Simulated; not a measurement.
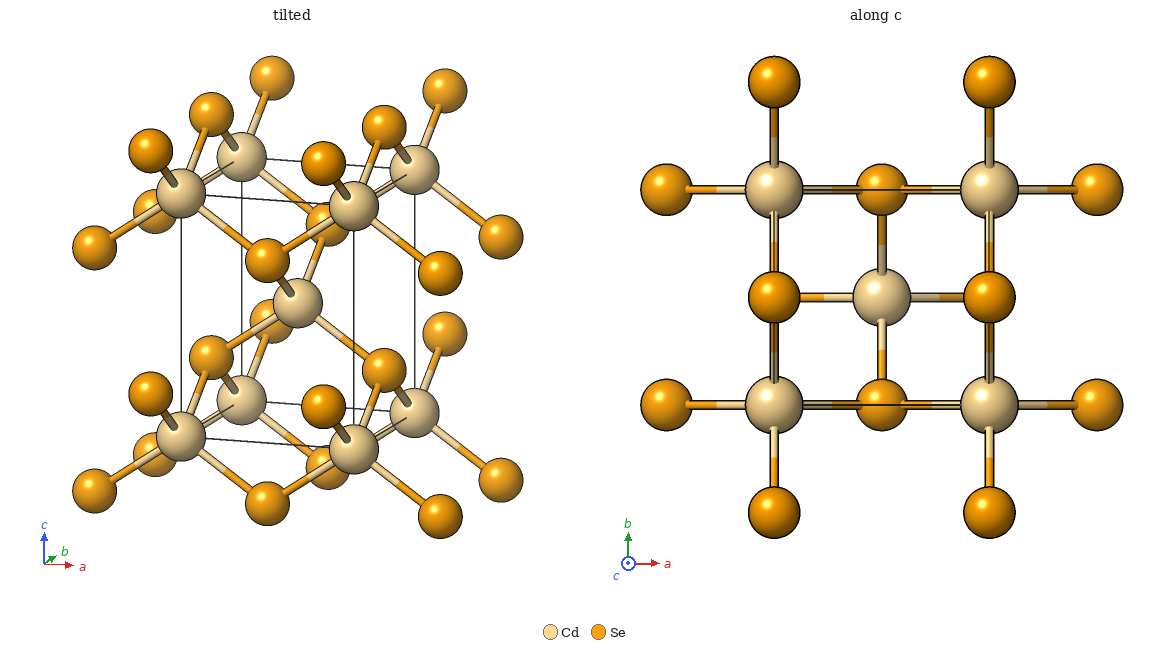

We look at a ball-and-stick model of the crystal slightly off an axis and along the c axis. Thin lines show the conventional unit cell, with boundary atoms drawn in all their periodic places. Some neighbours outside the box are added.

CdSe, space group I-4m2 (No. 119), a = 4.34 Å, b = 4.34 Å, c = 5.89 Å, α = 90.00°, β = 90.00°, γ = 90.00°.

Setup: unnamed code, DFT, r2SCAN, plane waves, PAW; plane-wave cutoff 500 eV, k-points about 0.30 Å⁻¹ apart, no spin polarisation.

What does the calculation say: metal or gapped?

Answer. A semiconductor at this level, with a gap of 1.04 eV, direct.

What is the electronic dielectric constant?

Answer. ε∞ averages 6.5.

Provenance: a structure type filled with these elements by a generator (whether the compound takes this form wasn't checked). The cell was then strained or its atoms displaced on purpose. It was run through an electronic-structure code as a DFT input.

Timing: the run behind this (2 atoms in its input) took 2 min (wall time) on 2 threads of AMD EPYC 7R13 (Zen 3), with a peak memory of 1.4 GiB. The host was shared, and the program was a development build.
